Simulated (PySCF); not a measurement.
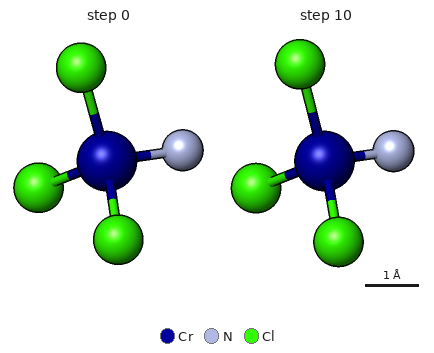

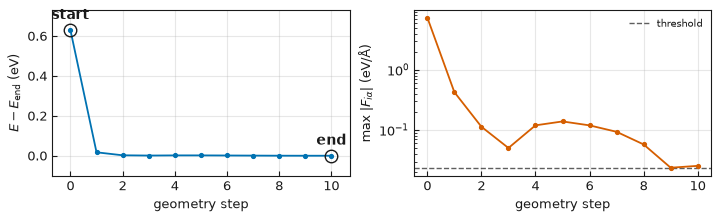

First and last geometry of a relaxation of CrNCl$_{3}$, with the history of the run. A ball-and-stick model, seen from a free direction.

The start comes from GFN2-xTB.

Computed with PySCF, PBE0-D3(BJ)/def2-SVP geometry optimisation, gas phase. 

**Read the history and describe the run.**

It converged. The atom that moves furthest after the best rigid fit is the N atom (0.13 Å). By element the largest moves are N 0.13 Å, Cl 0.08 Å, Cr 0.01 Å. Some distances before and after: Cr–N 1.619 → 1.475 Å, Cl–Cr 2.050 → 2.106 Å. After 10 geometry steps the energy has fallen by 0.630 eV. Largest force component: 7.4 eV/Å at the start, 0.025 eV/Å at the end. The run took roughly 40 core-seconds on a shared host.
